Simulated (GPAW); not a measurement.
# A 7-layer slab of Sr(111): simulated STM images

Wanted: filled- and empty-state images of a 7-layer slab of Sr(111), with its work function.

Main program and level: GPAW 26.7.0; GPAW, PAW setups; slab in vacuum, relaxation, in the first sound run; inputs show where later runs differ.

## Step 1: Starting point

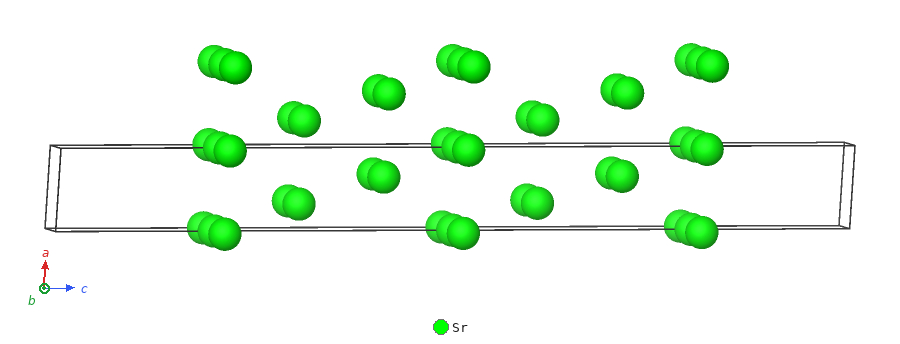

The starting structure, seen from the side, with the c axis across the page (strontium green). 2×2×1 cells are drawn. Some periodic images of atoms are drawn too.

The cell holds 7 atoms: 7 Sr. Its edges and angles: a = 4.299 Å, b = 4.299 Å, c = 35.062 Å, α = 90.0°, β = 90.0°, γ = 60.0°. Vacuum lies along c.

Structure file:

```
Sr
1.0
     4.29921    0.00000    0.00000
     2.14960    3.72322    0.00000
     0.00000    0.00000   35.06174
Sr
7
Direct
  0.00000 0.00000 0.19965
  0.33333 0.33333 0.29977
  0.66667 0.66667 0.39988
  0.00000 0.00000 0.50000
  0.33333 0.33333 0.60012
  0.66667 0.66667 0.70023
  0.00000 0.00000 0.80035
```

## Step 2: Relaxation

Forces are removed first; all later runs use this geometry. The lowest 3 atoms are held at bulk positions and keep their forces.

run.py

```python
import json
import numpy as np
from ase import Atoms
from ase.constraints import FixAtoms
from ase.optimize import BFGS
from gpaw import GPAW, PW

slab = Atoms(
    ['Sr', 'Sr', 'Sr', 'Sr', 'Sr', 'Sr', 'Sr'],
    positions=[
        [0.00000, 0.00000, 7.00000],
        [2.14960, 1.24107, 10.51029],
        [4.29921, 2.48215, 14.02058],
        [0.00000, 0.00000, 17.53087],
        [2.14960, 1.24107, 21.04116],
        [4.29921, 2.48215, 24.55145],
        [0.00000, 0.00000, 28.06174]],
    cell=[[4.29921, 0.0, 0.0], [2.1496, 3.72322, 0.0], [0.0, 0.0, 35.06174]],
    pbc=[True, True, False])

slab.calc = GPAW(mode=PW(400), xc='PBE', kpts={'size': (9, 9, 1), 'gamma': True},
                 occupations={'name': 'fermi-dirac', 'width': 0.1}, nbands='160%',
                 convergence={'density': 1e-05}, maxiter=200,
                 poissonsolver={'dipolelayer': 'xy'},
                 symmetry={'tolerance': 1e-3, 'extra_ids': [1, 1, 1, 0, 0, 0, 0]}, txt='slab.txt')
result = {}
slab.set_constraint(FixAtoms([0, 1, 2]))
path = []
opt = BFGS(slab, maxstep=0.2)
opt.attach(lambda: path.append((slab.get_potential_energy(), slab.positions.tolist(), slab.get_forces().tolist())))
result['relaxed'] = bool(opt.run(fmax=0.03, steps=40))
result['path'] = path
energy = slab.get_potential_energy()
fermi = slab.calc.get_fermi_level()
v = slab.calc.get_electrostatic_potential().mean((0, 1)) - fermi
n = slab.calc.get_pseudo_density().mean((0, 1))
L = slab.cell[2, 2]
z = np.arange(len(v)) * L / len(v)
low, high = slab.positions[:, 2].min(), slab.positions[:, 2].max()
below, above = np.interp([low - 4.8, high + 4.8], z, v)
slopes = [np.interp(x, z, np.gradient(v, z)) for x in (low - 4.8, high + 4.8)]
eps = np.array([[slab.calc.get_eigenvalues(k, s) for k in range(len(slab.calc.get_ibz_k_points()))]
                for s in range(slab.calc.get_number_of_spins())]) - fermi
top, bottom = eps[eps < 0].max(), eps[eps > 0].min()
dipole = slab.get_dipole_moment()[2]
print(f'energy {energy:.4f} eV, Fermi level {fermi:.4f} eV, dipole {dipole:.5f} e A')
print(f'potential 4.8 A off the faces, from the Fermi level: lower {below:.4f} eV, upper {above:.4f} eV')
print(f'slope of the potential there: lower {slopes[0]:.5f}, upper {slopes[1]:.5f} eV/A')
print(f'nearest levels on the mesh: {top:.4f} and {bottom:.4f} eV')
print('magnetic moment', round(slab.get_magnetic_moment(), 3))
result.update(energy=energy, fermi=fermi, dipole=dipole, below=below, above=above, slopes=slopes, edges=[top, bottom],
              z=z.tolist(), v=v.tolist(), n=n.tolist(), positions=slab.positions.tolist(),
              forces=slab.get_forces(apply_constraint=False).tolist(), moments=slab.get_magnetic_moments().tolist())
json.dump(result, open('result.json', 'w'))
```

On the command line:

```sh
$ OMP_NUM_THREADS=1 OPENBLAS_NUM_THREADS=1 python run.py
```

The log of the run:

```text
Step          Energy          fmax
BFGS:    0      -11.124283        0.070096
BFGS:    1      -11.124391        0.068694
BFGS:    2      -11.126767        0.019862
energy -10.9647 eV, Fermi level 1.6718 eV, dipole 0.00144 e A
potential 4.8 A off the faces, from the Fermi level: lower 2.7081 eV, upper 2.6918 eV
slope of the potential there: lower -0.00915, upper 0.00909 eV/A
nearest levels on the mesh: -0.0243 and 0.0346 eV
magnetic moment 0.0
```

The job ended after 18 min (1 thread of AMD EPYC (Zen 3), shared host; peak memory 0.38 GiB).

Relaxation path:

| step | energy less that of the first step (eV) | largest force (eV/Å) |
| --- | --- | --- |
| 1 | 0.0000 | 0.0701 |
| 2 | -0.0001 | 0.0687 |
| 3 | -0.0028 | 0.0199 |

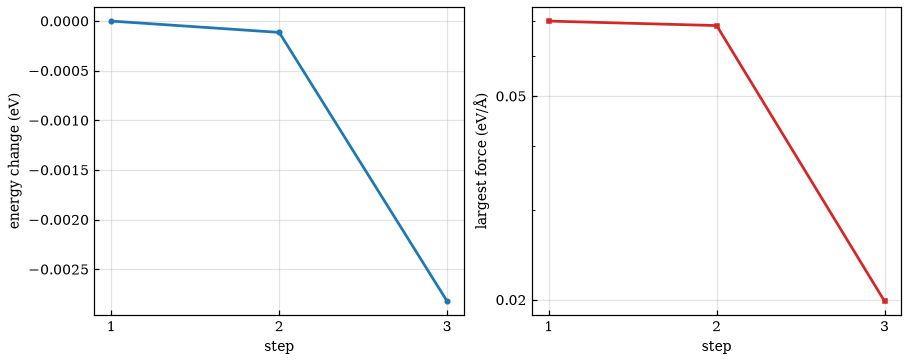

Energy and largest force along the relaxation.

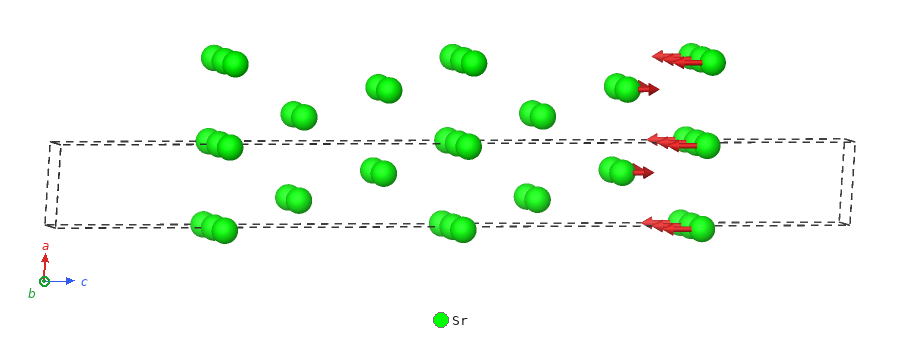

Displacements in the relaxation, exaggerated; the longest in the cell stands for 0.04 Å. 2×2×1 cells are drawn. Some periodic images of atoms are drawn too.

The atoms that moved most (Å):

| atom | dx | dy | dz | length |
| --- | --- | --- | --- | --- |
| Sr7 | 0.000 | 0.000 | -0.042 | 0.042 |
| Sr6 | 0.000 | 0.000 | 0.031 | 0.031 |

The relaxed structure:

```xyz
7
Lattice="4.2992 0.0000 0.0000 2.1496 3.7232 0.0000 0.0000 0.0000 35.0617" Properties=species:S:1:pos:R:3
Sr    0.0000    0.0000    7.0000
Sr    2.1496    1.2411   10.5103
Sr    4.2992    2.4821   14.0206
Sr    0.0000    0.0000   17.5309
Sr    2.1496    1.2411   21.0426
Sr    4.2992    2.4821   24.5824
Sr    0.0000    0.0000   28.0196
```

Numbers from this step:

| Property | Result |
| --- | --- |
| dipole along the normal | 0.001435 e·Å |
| levels nearest the Fermi level on the mesh | -0.02433, 0.03460 eV from the Fermi level |
| upper work function | 2.692 eV |
| lower work function | 2.708 eV |

The electrostatic potential energy of an electron (without an applied field's), less the Fermi level, planar mean oscillates, so the rows of the table below give means over windows of 3.46 Å about each position, cut where the curve ends. Its maxima inside the range that stand out by 2 % of the span (Å: eV): 8.8: 1.67, 12.2: 1.66, 15.8: 1.68, 19.3: 1.69, 22.8: 1.71, 26.3: 1.55. Its minima: 7.0: -12.8, 10.5: -12.7, 14.1: -12.7, 17.5: -12.8, 21.0: -12.7, 24.6: -12.7, 28.0: -12.8.

Electrostatic potential energy of an electron (without an applied field's), less the Fermi level, planar mean against z; means over each step:

| z (Å) | electrostatic potential energy of an electron (without an applied field's), less the Fermi level, planar mean (eV) |
| --- | --- |
| 1.73 | 2.70 |
| 5.19 | -0.445 |
| 8.65 | -3.31 |
| 12.11 | -3.32 |
| 15.57 | -3.29 |
| 19.03 | -3.32 |
| 22.49 | -3.24 |
| 25.95 | -3.58 |
| 29.41 | -2.18 |
| 32.87 | 2.68 |

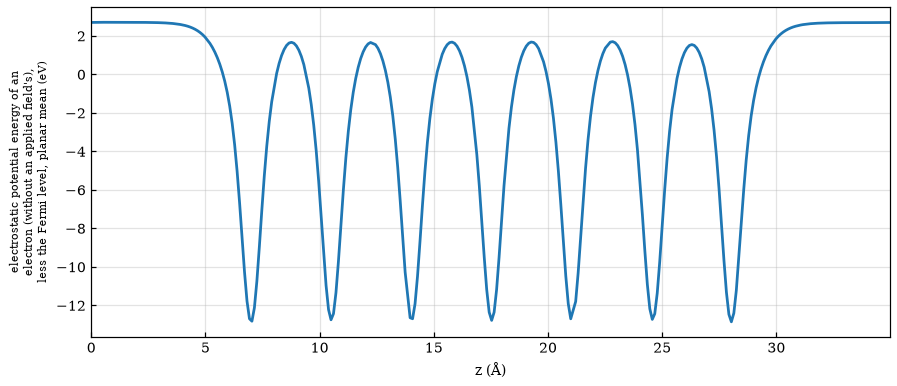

Electrostatic potential energy of an electron (without an applied field's), less the Fermi level, planar mean, plotted against z.

The pseudo valence density, planar mean oscillates, so the rows of the table below give means over windows of 3.46 Å about each position, cut where the curve ends. Its maxima inside the range that stand out by 2 % of the span (Å: e/Å³): 6.9: 0.477, 10.6: 0.469, 14.1: 0.478, 17.5: 0.481, 21.0: 0.478, 24.7: 0.470, 27.9: 0.470. Its minima: 8.7: 0.0412, 12.3: 0.0412, 15.8: 0.0412, 19.3: 0.0412, 22.7: 0.0404, 26.4: 0.0433.

Table of pseudo valence density, planar mean by z; means over each step:

| z (Å) | pseudo valence density, planar mean (e/Å³) |
| --- | --- |
| 1.73 | 1.5e-4 |
| 5.19 | 0.0789 |
| 8.65 | 0.175 |
| 12.11 | 0.174 |
| 15.57 | 0.175 |
| 19.03 | 0.175 |
| 22.49 | 0.172 |
| 25.95 | 0.183 |
| 29.41 | 0.131 |
| 32.87 | 3.3e-4 |

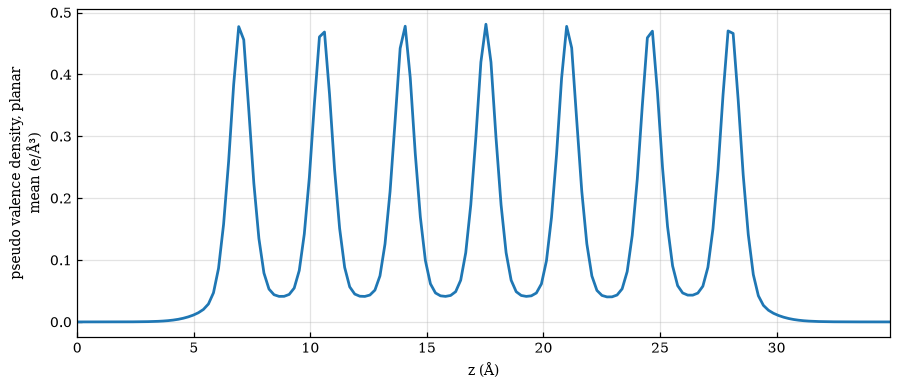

Pseudo valence density, planar mean, plotted against z.

The relaxation lowered the energy of the cell by 0.00282 eV (energies extrapolated to zero smearing; the optimiser's log prints free energies). The largest force left on a free atom is 0.020 eV/Å.

## Step 3: Plane waves, PBE

With the geometry fixed, the planar mean of the potential gives the vacuum level on each side.

This step: GPAW, PAW setups; slab in vacuum (GPAW 26.7.0).

run.py: that of step 2 with these lines changed.

```diff
@@ -3,4 +3,3 @@
 from ase import Atoms
-from ase.constraints import FixAtoms
-from ase.optimize import BFGS
+from ase.dft.stm import STM
 from gpaw import GPAW, PW
@@ -13,6 +12,6 @@
         [4.29921, 2.48215, 14.02058],
-        [0.00000, 0.00000, 17.53087],
-        [2.14960, 1.24107, 21.04116],
-        [4.29921, 2.48215, 24.55145],
-        [0.00000, 0.00000, 28.06174]],
+        [-0.00000, 0.00000, 17.53093],
+        [2.14960, 1.24107, 21.04264],
+        [4.29921, 2.48215, 24.58245],
+        [-0.00000, -0.00000, 28.01959]],
     cell=[[4.29921, 0.0, 0.0], [2.1496, 3.72322, 0.0], [0.0, 0.0, 35.06174]],
@@ -24,10 +23,4 @@
                  poissonsolver={'dipolelayer': 'xy'},
-                 symmetry={'tolerance': 1e-3, 'extra_ids': [1, 1, 1, 0, 0, 0, 0]}, txt='slab.txt')
+                 symmetry={'tolerance': 1e-3}, txt='slab.txt')
 result = {}
-slab.set_constraint(FixAtoms([0, 1, 2]))
-path = []
-opt = BFGS(slab, maxstep=0.2)
-opt.attach(lambda: path.append((slab.get_potential_energy(), slab.positions.tolist(), slab.get_forces().tolist())))
-result['relaxed'] = bool(opt.run(fmax=0.03, steps=40))
-result['path'] = path
 energy = slab.get_potential_energy()
@@ -53,2 +46,16 @@
               forces=slab.get_forces(apply_constraint=False).tolist(), moments=slab.get_magnetic_moments().tolist())
+
+# Images need the states of the whole zone, up to time reversal
+slab.calc = slab.calc.fixed_density(symmetry={'point_group': False}, txt='states.txt',
+                                    convergence={'bands': 'CBM+2.3'})
+stm = STM(slab)
+result['stm'] = []
+for bias in [-1.5, 2.0]:
+    height = high + 3.0
+    current = stm.get_averaged_current(bias, height)
+    x, y, h = stm.scan(bias, current)
+    i, f = divmod(height / L * stm.ldos.shape[2], 1)
+    I = abs((1 - f) * stm.ldos[:, :, int(i)] + f * stm.ldos[:, :, int(i) + 1])
+    print(f'bias {bias} V: mean current at 3.0 A {current:.4e}, corrugation {np.ptp(h):.4f} A')
+    result['stm'].append(dict(bias=bias, current=current, h=(h - high).tolist(), I=I.tolist()))
 json.dump(result, open('result.json', 'w'))
```

The log of the run:

```text
energy -10.9647 eV, Fermi level 1.6718 eV, dipole 0.00145 e A
potential 4.8 A off the faces, from the Fermi level: lower 2.7080 eV, upper 2.6918 eV
slope of the potential there: lower -0.00914, upper 0.00909 eV/A
nearest levels on the mesh: -0.0243 and 0.0346 eV
magnetic moment 0.0
bias -1.5 V: mean current at 3.0 A 7.5925e-04, corrugation 0.0203 A
bias 2.0 V: mean current at 3.0 A 5.9420e-03, corrugation 0.1019 A
```

It took 40 min on 1 thread; peak memory 0.91 GiB.

This step gave:

```
dipole along the normal                    : 0.001447 e·Å
levels nearest the Fermi level on the mesh : -0.02433, 0.03459 eV from the Fermi level
corrugation -1.5                           : 0.02028 Å
corrugation 2                              : 0.1019 Å
```

The electrostatic potential energy of an electron (without an applied field's), less the Fermi level, planar mean oscillates, so the rows of the table below give means over windows of 3.46 Å about each position, cut where the curve ends. Its maxima inside the range that stand out by 2 % of the span (Å: eV): 8.8: 1.67, 12.2: 1.66, 15.8: 1.68, 19.3: 1.69, 22.8: 1.71, 26.3: 1.55. Its minima: 7.0: -12.8, 10.5: -12.7, 14.1: -12.7, 17.5: -12.8, 21.0: -12.7, 24.6: -12.7, 28.0: -12.8.

Electrostatic potential energy of an electron (without an applied field's), less the Fermi level, planar mean against z; means over each step:

(Unchanged from step 2.)

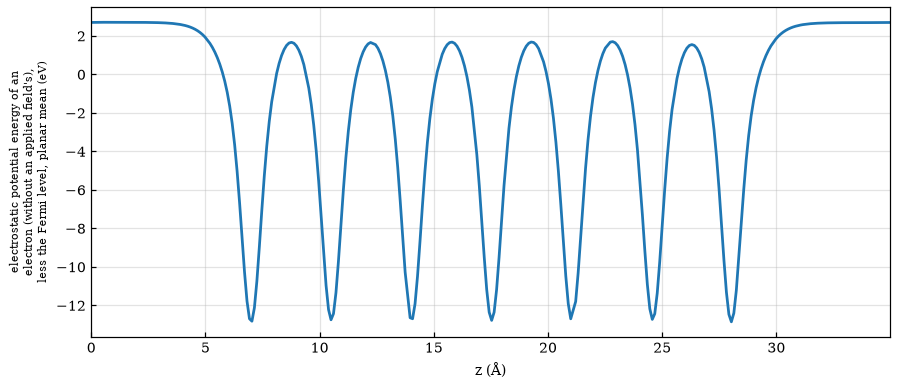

Electrostatic potential energy of an electron (without an applied field's), less the Fermi level, planar mean against z.

The pseudo valence density, planar mean oscillates, so the rows of the table below give means over windows of 3.46 Å about each position, cut where the curve ends. Its maxima inside the range that stand out by 2 % of the span (Å: e/Å³): 6.9: 0.477, 10.6: 0.469, 14.1: 0.478, 17.5: 0.481, 21.0: 0.478, 24.7: 0.470, 27.9: 0.470. Its minima: 8.7: 0.0412, 12.3: 0.0412, 15.8: 0.0412, 19.3: 0.0412, 22.7: 0.0404, 26.4: 0.0433.

Table of pseudo valence density, planar mean by z; means over each step:

| z (Å) | pseudo valence density, planar mean (e/Å³) |
| --- | --- |
| 1.73 | 1.5e-4 |
| 5.19 | 0.0789 |
| 8.65 | 0.175 |
| 12.11 | 0.174 |
| 15.57 | 0.175 |
| 19.03 | 0.175 |
| 22.49 | 0.172 |
| 25.95 | 0.183 |
| 29.41 | 0.131 |
| 32.87 | 3.3e-4 |

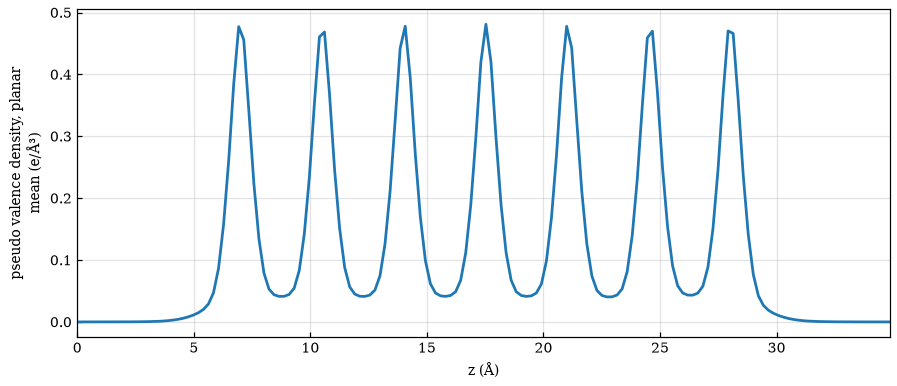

Pseudo valence density, planar mean, plotted against z.

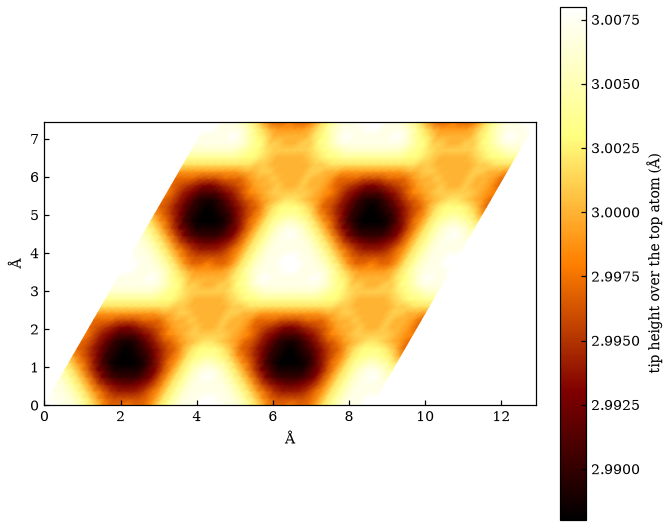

Tip height over the top atom over a1 and a2. Sample bias -1.5 V, constant current at the mean current 3.0 Å over the top atom. The cell is repeated, with its origin at the lower left corner.

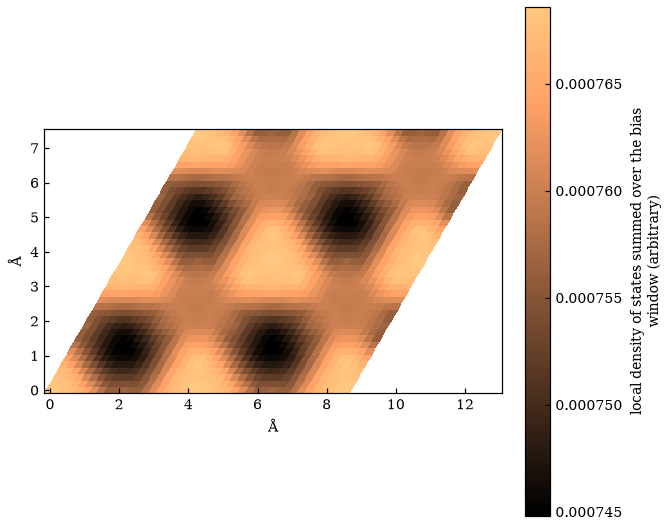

Local density of states summed over the bias window over a1 and a2. Sample bias -1.5 V, constant height 3.0 Å over the top atom. The cell is repeated, with its origin at the lower left corner.

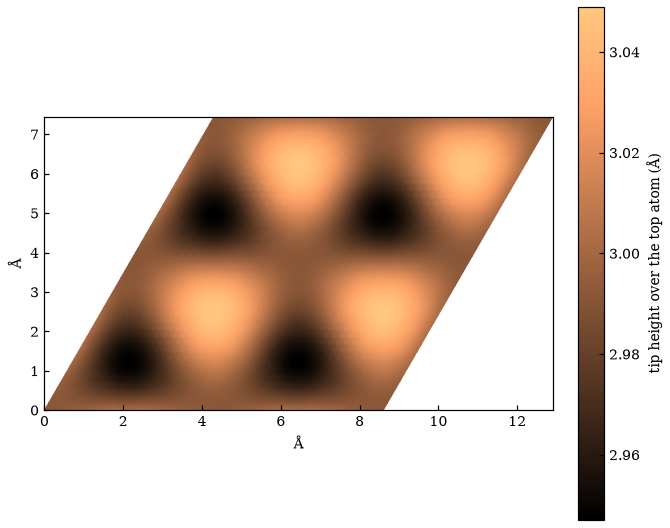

Tip height over the top atom over a1 and a2. Sample bias 2 V, constant current at the mean current 3.0 Å over the top atom. The cell is repeated, with its origin at the lower left corner.

(Part 1 of 2 ends here.)

[Logs are printed without paths, hosts, clocks, repeated set-up lines and the standing remarks that a program may print on its own settings, such as how far it seeks lower states.]

[Hosts, paths, dates, database ids (printed as entryN), source tags and the programs' standing remarks are cut or masked in the printed files.]
